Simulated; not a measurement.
# Magnons of one Mn layer on Ta(110)

One layer of Mn on Ta(110), with two substrate layers in the cell. Magnons computed with PBEsol, from exchange couplings between the atomic moments.

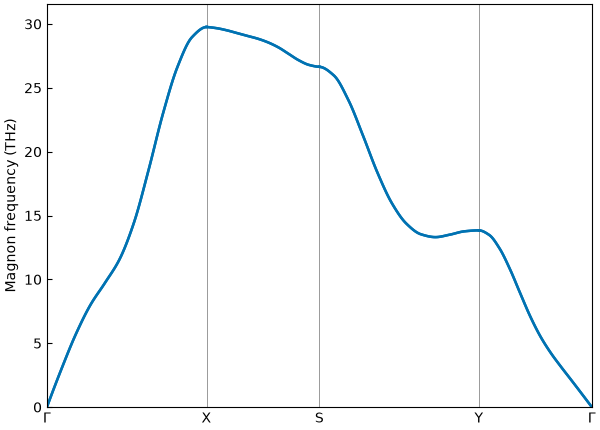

The order computed is antiferromagnetic, with moments of 3.19 μB on Mn. It is the lowest of the few orders that were tried for this material, which needn't be the order found in nature. Two branches, one for each magnetic atom of the cell and coinciding, reach up to 29.77 THz, at X. From Γ towards X the energy starts out roughly in proportion to the wavevector, as it should in an antiferromagnet. The calculation is adiabatic: no gap from magnetic anisotropy, and no damping, which in a metal can wash out the upper branches.

This is a model film: the layers stand at the distances of touching spheres on the lattice of the substrate and weren't relaxed.

Measured cost: 25 min on 4 threads of Arm Neoverse N1, shared host (SCF, exchange couplings and bands, from a saved state, PBEsol, spin-polarised, Ta2Mn, 6 atoms, k-mesh 6×12×1, cutoff 420 eV). The earlier runs whose files it reads are not counted.
